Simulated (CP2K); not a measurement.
# CH3BCl2 (BCl2Me) at GFN1-xTB

Aim: the energy difference between two shapes of CH3BCl2 (BCl2Me) at GFN1-xTB, from 2 runs. 

The results are computed with CP2K 2026.2.

1 further run of the same task is left out (set aside as unsound or not needed).

## (1) The molecule

The species is CH3BCl2 (7 atoms), meant as a singlet with charge 0. As SMILES, `CB(Cl)Cl`. The shape is that of a GFN2-xTB optimisation.

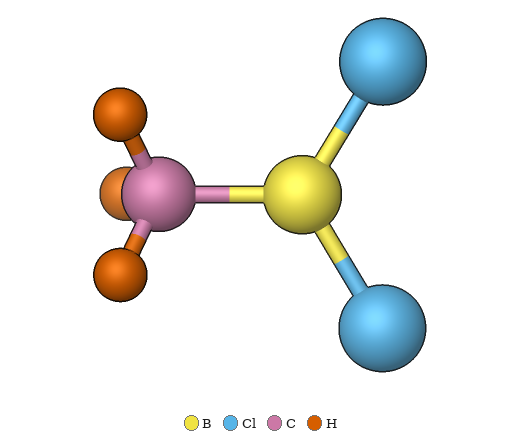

Viewed from a chosen angle; boron yellow, chlorine blue, carbon pink, hydrogen orange.

## (2) Energy and gradient at GFN1-xTB

qs.inp reads:

```
&GLOBAL
 PROJECT qs
 RUN_TYPE ENERGY_FORCE
 PRINT_LEVEL MEDIUM
&END GLOBAL
&FORCE_EVAL
 METHOD Quickstep
 &DFT
  CHARGE 0
  MULTIPLICITY 1
  &QS
   METHOD XTB
   EPS_DEFAULT 1.0E-10
   &XTB
    GFN_TYPE 1
    CHECK_ATOMIC_CHARGES F
   &END XTB
  &END QS
  &POISSON
   PERIODIC NONE
   POISSON_SOLVER ANALYTIC
  &END POISSON
  # self-consistent field
  &SCF
   SCF_GUESS ATOMIC
   EPS_SCF 1.0E-07
   MAX_SCF 150
   ADDED_MOS 8
   &DIAGONALIZATION
    ALGORITHM STANDARD
   &END DIAGONALIZATION
   &MIXING
    METHOD DIRECT_P_MIXING
    ALPHA 0.4
   &END MIXING
   &SMEAR ON
    METHOD FERMI_DIRAC
    ELECTRONIC_TEMPERATURE [K] 300
   &END SMEAR
  &END SCF
  # extra output
  &PRINT
   &MOMENTS
    PERIODIC F
    REFERENCE COM
    MAX_MOMENT 1
   &END MOMENTS
   &MO ON
    ENERGIES T
    OCCUPATION_NUMBERS T
    NDIGITS 6
    &EACH
     QS_SCF 0
    &END EACH
    ADD_LAST NUMERIC
   &END MO
   &HIRSHFELD OFF
   &END HIRSHFELD
  &END PRINT
 &END DFT
 # structure
 &SUBSYS
  # vacuum box
  &CELL
   ABC [angstrom] 15.5 15.6 13.6
   PERIODIC NONE
  &END CELL
  &COORD
   SCALED T
   B    0.50258968   0.52041186   0.51578162
   Cl   0.61352710   0.52219135   0.51658971
   Cl   0.44886903   0.61666955   0.51172426
   C    0.45172065   0.43258942   0.51632721
   H    0.44597806   0.40796122   0.44158676
   H    0.38647290   0.43900353   0.54466985
   H    0.48486065   0.38333045   0.55841324
  &END COORD
 &END SUBSYS
 # extra output
 &PRINT
  &FORCES ON
  &END FORCES
 &END PRINT
&END FORCE_EVAL
```

Run with:

```console
OMP_NUM_THREADS=1 cp2k.psmp qs.inp > qs.out
```

The program printed:

```text
CP2K| version string:                                       CP2K version 2026.2
[...]
 GLOBAL| Method name                                                        CP2K
[...]
 GLOBAL| Run type                                                   ENERGY_FORCE
[...]
                             - Atoms:                                          7
[...]
                             - Spherical basis functions:                     32
[...]
 Number of electrons:                                                         24
[...]
     1 P_Mix/Diag. 0.40E+00    0.0     0.35094360       -13.7028829760 -1.37E+01
[...]
    21 DIIS/Diag.  0.22E-07    0.0     0.00000001       -13.7270805795 -1.35E-13
  *** SCF run converged in    21 steps ***
[...]
  Fermi energy:                                                -0.29683727139675
[...]
 TB_DIPOLE| Moment [Debye]         -0.69648454      -1.20624540      -0.02741760
 TB_DIPOLE| Derivative [a.u.]       0.00000000       0.00000000       0.00000000
[...]
 ENERGY| Total FORCE_EVAL ( QS ) energy [hartree]            -13.727080579535311
 FORCES| Atomic forces [hartree/bohr]
 FORCES|   Atom     x               y               z               |f|
 FORCES|      1 -1.00192981E-02 -1.81778132E-02  1.24665181E-04   2.07565596E-02
 FORCES|      2  1.64280160E-02 -1.79291505E-03  2.52061935E-04   1.65274858E-02
 FORCES|      3 -1.00188494E-02  1.39798863E-02 -4.54843825E-04   1.72052739E-02
 FORCES|      4  2.34594477E-03  3.61975576E-03 -6.40343430E-04   4.36074860E-03
 FORCES|      5  6.58091633E-04  9.12595165E-04 -1.78252549E-03   2.10791643E-03
 FORCES|      6 -9.23328313E-04  1.49225076E-03  1.03814531E-03   2.03889509E-03
 FORCES|      7  1.52942348E-03 -3.37597903E-05  1.46284032E-03   2.11664303E-03
 FORCES| Sum    -1.23382207E-16 -1.14681485E-16 -7.17741838E-17
 FORCES| Total atomic force                                       1.83102555E-16
[...]
```

Run time: 1 s. Hardware: 1 thread of Intel Xeon 6975P-C (Granite Rapids), shared host; peak memory 0.19 GiB.

## (3) The distorted shape at the same level

mol.inp reads:

```
&FORCE_EVAL
   METHOD QUICKSTEP
   &DFT
      CHARGE 0
      MULTIPLICITY 1
      # Quickstep
      &QS
         METHOD XTB
         EPS_DEFAULT 1.0E-10
         &XTB
            GFN_TYPE 1
            CHECK_ATOMIC_CHARGES F
         &END
      &END
      # cluster boundary conditions
      &POISSON
         PERIODIC NONE
         POISSON_SOLVER ANALYTIC
      &END
      &SCF
         SCF_GUESS ATOMIC
         EPS_SCF 1.0E-07
         MAX_SCF 150
         ADDED_MOS 8
         &DIAGONALIZATION
            ALGORITHM STANDARD
         &END
         &MIXING
            METHOD DIRECT_P_MIXING
            ALPHA 0.4
         &END
         &SMEAR ON
            METHOD FERMI_DIRAC
            ELECTRONIC_TEMPERATURE [K] 300
         &END
      &END
      # extra output
      &PRINT
         &MOMENTS
            PERIODIC F
            REFERENCE COM
            MAX_MOMENT 1
         &END
         &MO ON
            ENERGIES T
            OCCUPATION_NUMBERS T
            NDIGITS 6
            &EACH
               QS_SCF 0
            &END
            ADD_LAST NUMERIC
         &END
         &HIRSHFELD OFF
         &END
      &END
   &END
   &SUBSYS
      &CELL
         ABC [angstrom] 15.6 15.6 13.5
         PERIODIC NONE
      &END
      &COORD
         SCALED T
         B    0.49940080   0.52540051   0.51329756
         Cl   0.61503619   0.53898660   0.51420326
         Cl   0.44228080   0.61671628   0.50143933
         C    0.44488721   0.44606154   0.51552696
         H    0.45053138   0.42110891   0.44324541
         H    0.38496381   0.45578519   0.54925274
         H    0.48434381   0.38328372   0.55675459
      &END
   &END
   # extra output
   &PRINT
      &FORCES ON
      &END
   &END
&END

&GLOBAL
   PROJECT_NAME mol
   RUN_TYPE ENERGY_FORCE
   PRINT_LEVEL MEDIUM
&END
```

Run with:

```console
OMP_NUM_THREADS=1 cp2k.psmp -i mol.inp > mol.out 2>&1
```

The program printed:

```text
CP2K| version string:                                       CP2K version 2026.2
[...]
 GLOBAL| Method name                                                        CP2K
[...]
 GLOBAL| Run type                                                   ENERGY_FORCE
[...]
                             - Atoms:                                          7
[...]
                             - Spherical basis functions:                     32
[...]
 Number of electrons:                                                         24
[...]
     1 P_Mix/Diag. 0.40E+00    0.0     0.35536861       -13.6704769908 -1.37E+01
[...]
    11 DIIS/Diag.  0.48E-07    0.0     0.00000010       -13.6961732257 -1.76E-13
  *** SCF run converged in    11 steps ***
[...]
  Fermi energy:                                                -0.29740345336346
[...]
 TB_DIPOLE| Moment [Debye]         -1.30439885      -1.43187874      -0.01416365
 TB_DIPOLE| Derivative [a.u.]       0.00000000       0.00000000       0.00000000
[...]
 ENERGY| Total FORCE_EVAL ( QS ) energy [hartree]            -13.696173225715716
 FORCES| Atomic forces [hartree/bohr]
 FORCES|   Atom     x               y               z               |f|
 FORCES|      1  4.13933635E-02  1.18705386E-02  5.80056950E-03   4.34507403E-02
 FORCES|      2 -2.10433095E-02 -1.10563144E-02  2.53521271E-04   2.37724049E-02
 FORCES|      3 -1.69733162E-02  3.88179159E-02 -3.57688620E-03   4.25172691E-02
 FORCES|      4  7.29101993E-02 -8.20351931E-02  4.30447466E-02   1.17891986E-01
 FORCES|      5 -1.87993159E-02 -7.11844371E-03 -2.75940686E-02   3.41397004E-02
 FORCES|      6 -2.20350411E-02 -3.36148574E-03  8.69742094E-04   2.23069289E-02
 FORCES|      7 -3.54525801E-02  5.28829825E-02 -1.87976247E-02   6.63840791E-02
 FORCES| Sum    -1.52655666E-16  1.04083409E-16  1.17961196E-16
 FORCES| Total atomic force                                       2.19207555E-16
[...]
```

It took 0.95 s on 1 thread of Intel Xeon 6975P-C (Granite Rapids), shared host; peak memory 0.19 GiB.

## (4) Summary of results

At GFN1-xTB:

| quantity | value |
| --- | --- |
| first shape: total energy | -13.72708 Eh |
| first shape: dipole moment (from atomic charges alone) | 1.39 D |
| first shape: HOMO energy | -12.53 eV |
| first shape: LUMO energy | -7.18 eV |
| first shape: HOMO–LUMO gap | 5.35 eV |
| first shape: dispersion energy | -6.18 kJ/mol |
| first shape: largest force on an atom | 1.067 eV/Å |
| distorted shape: total energy | -13.69617 Eh |
| distorted shape: dipole moment (from atomic charges alone) | 1.94 D |
| distorted shape: HOMO energy | -12.58 eV |
| distorted shape: LUMO energy | -7.20 eV |
| distorted shape: HOMO–LUMO gap | 5.38 eV |
| distorted shape: dispersion energy | -6.20 kJ/mol |
| distorted shape: largest force on an atom | 6.062 eV/Å |
| energy change with the atoms displaced | 0.841 eV |

**Reading.** With the atoms displaced the energy rises by 0.84 eV (81.1 kJ/mol). The first shape isn't relaxed at this level, so the change isn't measured from a minimum. The largest force (first shape) is 1.07 eV/Å: the shape isn't a stationary point for this species at this level. The dipole (first shape) comes from point charges on the atoms alone, without atomic dipoles, so it is partial. The dipole (distorted shape) comes from point charges on the atoms alone, without atomic dipoles, so it is partial.
